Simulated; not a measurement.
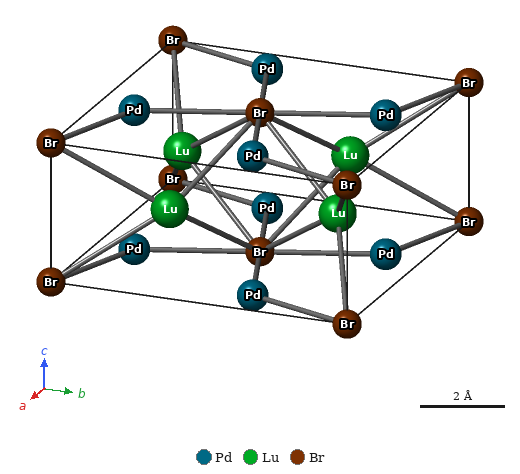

Figure 1. The structure (ball-and-stick view of the cell of the calculation, seen at an oblique angle).

**Band-structure calculation, with input and output: Lu2Pd2Br (part 1 of 2)**

- system: Lu2Pd2Br (P4/mbm, 10 atoms in the cell)
- method: DFT with r2SCAN, PAW plane waves, no spin polarisation

The structure is a generated one, with these elements put on the sites of a known structure type; it need not be a known phase. Figures and captions count atoms from 1; the log counts them from 0 in places.

### The program's output
```
Lu: projections on atomic orbitals take those of the free atom [Kr 4d10] 4f14 5s2 5p6 5d1 6s2, of charge +0.00 (hamiltonian.pseudopotentials.projection_atoms); the dataset's partial waves leave at most 5.1e-5 of an orbital's norm unspanned inside its sphere
Engine: dft, aarch64-unknown-linux-gnu
Pseudopotentials: kind: paw
Pseudopotential: Pd, paw, valence charge 18, recommended cutoff 500 eV (meta_gga), Pd.paw
Pseudopotential: Lu, paw, valence charge 25, recommended cutoff 500 eV (meta_gga), Lu.paw
Pseudopotential: Br, paw, valence charge 7, recommended cutoff 500 eV (meta_gga), Br.paw
Functional definition: r2SCAN
  parameter k0 = 0.174
  parameter k1 = 0.065
  parameter a1 = 4.9479
  exchange = r2scan_x(k0 = k0, k1 = k1, a1 = a1)
  correlation = r2scan_c
Crystal: 10 atoms, lattice volume = 212.118 Å³
Basis set: ecut = 500 eV, 5369 PW (Γ), exchange–correlation on 240×240×108 points (64 copies of the dense FFT grid, shifted against one another)
Bands: 112, of which v1, the nominal top of the filled ones, is band 93 counted from 1 (92 counted from 0)
Symmetry: 16 space group operations
Space group: P4/mbm (ITA 127), of the structure as read, at distance tolerance 1.8e-3 Å
k-points: 30 of 225
Non-local potential: Pd, projectors of the file, l = 0: 2, l = 1: 2, l = 2: 2, l = 3: 1
Non-local potential: Lu, projectors of the file, l = 0: 3, l = 1: 2, l = 2: 2, l = 3: 3
Non-local potential: Br, projectors of the file, l = 0: 2, l = 1: 2, l = 2: 2
PAW form: soft (Blöchl's): semilocal exchange-correlation on the pseudo side does not see the compensation charge
PAW frozen core: Pd, regenerated for the run's functional (the file was generated under x = pbe(κ = 0.804, μ = 0.2195149727645171), c = pbe(β = 0.06672455060314922))
PAW frozen core: Lu, regenerated for the run's functional (the file was generated under x = pbe(κ = 0.804, μ = 0.2195149727645171), c = pbe(β = 0.06672455060314922))
PAW frozen core: Br, regenerated for the run's functional (the file was generated under x = pbe(κ = 0.804, μ = 0.2195149727645171), c = pbe(β = 0.06672455060314922))
PAW one-centre angular grid: Pd, 590 points (default); XC on 160 Gauss nodes
PAW one-centre angular grid: Lu, 974 points (default); XC on 160 Gauss nodes
PAW one-centre angular grid: Br, 302 points (default); XC on 160 Gauss nodes
Initial density: read from a saved state, or passed on in memory by an earlier SCF of this step, an earlier step, the calling program or the single point that the run made first
Initial wavefunctions: pseudopotential atomic-orbital guess
Functional: x = r2scan, c = r2scan; τ floored in thin density (d = 2e-4 eV/Å³)
iter 1 solved again at ethr=3.63e-6 eV; its pass at ethr=3.10e-3 eV (dr2=6.75e-3 eV) is discarded
SCF iter   1: F=-92512.003302 eV  HF=-92511.993853 eV  |F-HF|=9.45e-3  |Δ(HF+E_count)|=         —  Δρ=1.74e-3  dr2=5.35e-3  dr2_τ=2.37e-3  ethr=3.63e-6  ⟨swp⟩=3.3  Hψ=22460  notcnv=0
preconditioner: auto → Kerker (q_TF=auto, 2.669 Å⁻¹)  [metal: Δε(μ)=0.017 eV  Ē_g=11.586 eV  σ=0.100 eV  W_gap=0.04  n_scr=78 (ndim 8)  ℏωp=30.8 eV  f_vac=0.000  D(μ)=5.32/eV (n_scr^D=38)]
SCF iter   2: F=-92512.005574 eV  HF=-92512.004975 eV  |F-HF|=5.99e-4  |Δ(HF+E_count)|=   1.11e-2  Δρ=9.57e-4  dr2=1.75e-3  dr2_τ=1.93e-4  ethr=2.88e-6  ⟨swp⟩=2.0  Hψ=5595  notcnv=0
SCF iter   3: F=-92512.005918 eV  HF=-92512.006168 eV  |F-HF|=2.50e-4  |Δ(HF+E_count)|=   1.19e-3  Δρ=4.21e-4  dr2=5.38e-4  dr2_τ=4.18e-5  ethr=9.42e-7  ⟨swp⟩=2.0  Hψ=6028  notcnv=0
SCF iter   4: F=-92512.006169 eV  HF=-92512.006227 eV  |F-HF|=5.82e-5  |Δ(HF+E_count)|=   5.88e-5  Δρ=2.48e-4  dr2=1.16e-4  dr2_τ=1.01e-5  ethr=2.89e-7  ⟨swp⟩=2.0  Hψ=6215  notcnv=0
SCF iter   5: F=-92512.006212 eV  HF=-92512.006257 eV  |F-HF|=4.53e-5  |Δ(HF+E_count)|=   3.00e-5  Δρ=1.28e-4  dr2=2.96e-5  dr2_τ=4.63e-6  ethr=6.24e-8  ⟨swp⟩=2.7  Hψ=7646  notcnv=0
SCF iter   6: F=-92512.005806 eV  HF=-92512.005808 eV  |F-HF|=2.29e-6  |Δ(HF+E_count)|=   4.49e-4  Δρ=5.19e-5  dr2=6.55e-6  dr2_τ=3.72e-7  ethr=1.59e-8  ⟨swp⟩=2.0  Hψ=6025  notcnv=0
SCF iter   7: F=-92512.005810 eV  HF=-92512.005810 eV  |F-HF|=2.00e-7  |Δ(HF+E_count)|=   1.79e-6  Δρ=2.25e-5  dr2=1.39e-6  dr2_τ=5.92e-8  ethr=3.52e-9  ⟨swp⟩=2.0  Hψ=6021  notcnv=0
SCF iter   8: F=-92512.005811 eV  HF=-92512.005811 eV  |F-HF|=5.62e-8  |Δ(HF+E_count)|=   6.08e-7  Δρ=8.43e-6  dr2=2.27e-7  dr2_τ=3.79e-9  ethr=7.47e-10  ⟨swp⟩=2.0  Hψ=5624  notcnv=0
SCF iter   9: F=-92512.005811 eV  HF=-92512.005811 eV  |F-HF|=1.77e-8  |Δ(HF+E_count)|=   3.66e-8  Δρ=2.66e-6  dr2=2.85e-8  dr2_τ=1.02e-9  ethr=5.38e-11  ⟨swp⟩=12.0  Hψ=32748  notcnv=0
SCF 1 converged in 9 iterations: F = -92512.005811 eV  dr2 = 2.85e-8
  Residual-converged pass: ⟨swp⟩=1.0  Hψ=3480  notcnv=0  max |occ|·‖R‖ = 7.0e-9 eV (tolerance 1.0e-8 eV)  dr2=2.85e-8  dr2_τ=1.02e-9  dr2_onsite=1.32e-8  max |Δocc| = 1.0e-11
  greatest PAW one-centre occupation: 1.003 electrons in one spin orbital (limit 2), on the Pd atom at site 3 (counted from 0), in its partial waves of l = 0
```

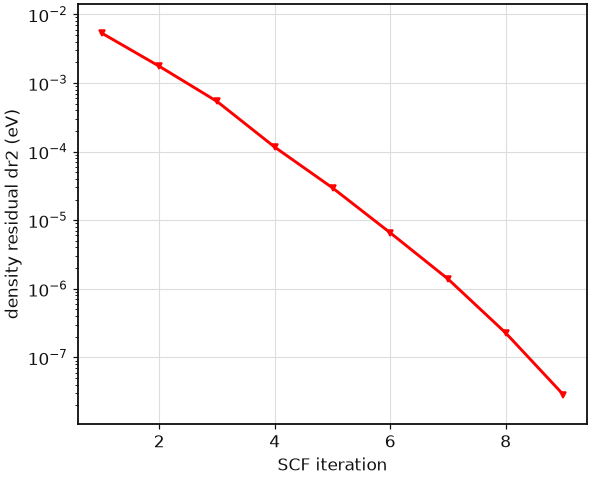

Figure 2. Convergence of the self-consistent field: density residual dr2 against the SCF iteration. The residual falls at every step.

```
NSCF: frozen V_eff on 71 k-points
SCF converged after 9 iterations
Free energy (F): -92512.005811 eV
Harris-Foulkes:  -92512.005811 eV  (|F-HF|=1.77e-8)
Internal energy: -92511.836680 eV  (E = F + TS)
E sigma→0 (E₀):  -92511.921245 eV
Entropy (-TS):   -0.169131 eV (-16.913 meV/atom)
Fermi energy:    15.505321 eV
--- Per-component energies (eV) ---
  E_band       = -841.695173
  E_kinetic    = 4014.241566
  E_local      = -37909.966652  (includes V_loc(G=0)·N_el)
  E_nonlocal   = 3288.473216
  E_hartree    = 15961.053009
  E_xc         = -2003.610835
  E_vxc        = -2335.648865  (∫ρ·V_xc dr)
  E_paw        = -49165.881090  (= ΣΔE_a)
  E_vpaw       = 32.829891  (= ΣTr[D̂ρ^β])
  E_aug_tail   = 0.000484  (compensation charges beyond the density's cutoff)
  E_vtau       = 146.252969  (kinetic-family band-sum trace: ∫τ·v_τ [+ j·A + Jᵃ·Aᵃ] dr)
  E_ewald      = -26696.731737
  E_core_change = 0.585358  (= ΣΔE_core)
  E_smearing   = -0.169131  (= −TS)
  E_closure    = -0.000000  (closes the sum)
  Σ components = -92512.005811   (vs F -92512.005811, Δ=0.00e0)
--- Forces (eV/Å), atoms counted from 1 ---
  atom   1  Pd     0.22204391     0.22204391     0.00000000
  atom   2  Pd    -0.22204391     0.22204391     0.00000000
  atom   3  Pd    -0.22204391    -0.22204391     0.00000000
  atom   4  Pd     0.22204391    -0.22204391     0.00000000
  atom   5  Lu    -0.24522111    -0.24522111     0.00000000
  atom   6  Lu     0.24522111    -0.24522111     0.00000000
  atom   7  Lu     0.24522111     0.24522111     0.00000000
  atom   8  Lu    -0.24522111     0.24522111     0.00000000
  atom   9  Br     0.00000000     0.00000000     0.00000000
  atom  10  Br     0.00000000    -0.00000000     0.00000000
  max |Σ_I F_I| component: 1.11e-16 eV/Å
--- Stress (GPa, compression-positive) ---
        2.625250       0.000000       0.000000
        0.000000       2.625250       0.000000
        0.000000       0.000000      -2.550954
  P = ⅓ Tr σ = 0.8998 GPa (8.998 kbar)
--- Band table (eV; the first three rows and the last of 30) ---
  k-point 0: bands = ["-71.7275", "-71.7274", "-71.7195", "-71.7195", "-43.0418", "-43.0412", "-43.0396", "-43.0396", "-36.7143", "-36.7120", "-36.6386", "-36.6382", "-36.6287", "-36.6287", "-36.6156", "-36.6156", "-36.6027", "-36.6027", "-36.5939", "-36.5932", "-13.2322", "-13.2199", "-13.2199", "-13.1866", "-13.0514", "-12.9886", "-12.9614", "-12.9592", "-12.9563", "-12.9563", "-12.9438", "-12.9438", "-2.2706", "-2.1846", "8.5249", "8.5249", "9.0558", "9.0558", "9.2437", "9.7498", "9.7759", "9.7928", "9.7936", "9.8012", "9.8035", "9.8035", "9.8074", "9.8109", "9.8109", "9.8136", "9.8136", "9.8179", "9.8365", "9.8430", "9.8430", "9.8458", "9.8458", "9.8458", "9.8461", "9.8528", "9.8557", "9.8630", "9.8630", "9.8637", "9.8845", "9.8845", "9.8890", "10.7503", "10.9747", "11.0175", "11.0674", "11.1070", "11.1070", "11.1927", "11.3312", "11.3312", "11.6633", "11.8394", "11.9810", "11.9953", "12.1052", "12.1052", "12.3910", "12.4981", "12.5484", "12.5484", "12.6024", "12.7592", "12.9749", "12.9749", "14.3037", "15.1780", "15.1780", "16.1674", "16.7991", "17.1317", "17.1928", "17.2353", "17.2353", "17.5725", "17.7537", "18.1316", "18.1316", "18.3941", "18.3941", "19.3023", "19.4343", "19.7978", "19.8671", "19.8671", "20.0936", "20.2452"]
  k-point 1: bands = ["-71.7274", "-71.7274", "-71.7195", "-71.7195", "-43.0412", "-43.0402", "-43.0387", "-43.0387", "-36.7142", "-36.7122", "-36.6397", "-36.6397", "-36.6300", "-36.6300", "-36.6156", "-36.6156", "-36.6027", "-36.6027", "-36.5938", "-36.5931", "-13.2301", "-13.2172", "-13.2172", "-13.1846", "-13.0466", "-12.9882", "-12.9842", "-12.9833", "-12.9790", "-12.9790", "-12.9419", "-12.9419", "-2.2264", "-2.1503", "8.6161", "8.6161", "9.0816", "9.0816", "9.3824", "9.7590", "9.7809", "9.7900", "9.7940", "9.7952", "9.8040", "9.8040", "9.8103", "9.8141", "9.8141", "9.8168", "9.8168", "9.8374", "9.8409", "9.8425", "9.8426", "9.8441", "9.8441", "9.8467", "9.8467", "9.8569", "9.8575", "9.8624", "9.8624", "9.8636", "9.8854", "9.8854", "9.8874", "10.7193", "10.7311", "10.9846", "11.0692", "11.2122", "11.2122", "11.2220", "11.4223", "11.4223", "11.5854", "11.6506", "12.0048", "12.0661", "12.0687", "12.0687", "12.2147", "12.5078", "12.5078", "12.5274", "12.5821", "12.6757", "12.9378", "12.9378", "14.5136", "15.2426", "15.2426", "16.3702", "16.9336", "17.1684", "17.3223", "17.3223", "17.3903", "17.4468", "17.5824", "17.8339", "17.8339", "18.2779", "18.2779", "19.1785", "19.2721", "19.4267", "19.4621", "19.7259", "19.7259", "20.3715"]
```

Cost: the run behind this (10 atoms in its input) took 4.2 min on one thread of Arm Neoverse V2. Launch command: `dft run input.yaml --threads 1 --pin off --max-ram 2560MiB --backend cpu --events-out ev --progress --plain --runs-dir out`. The host was shared, and the program was a development build.
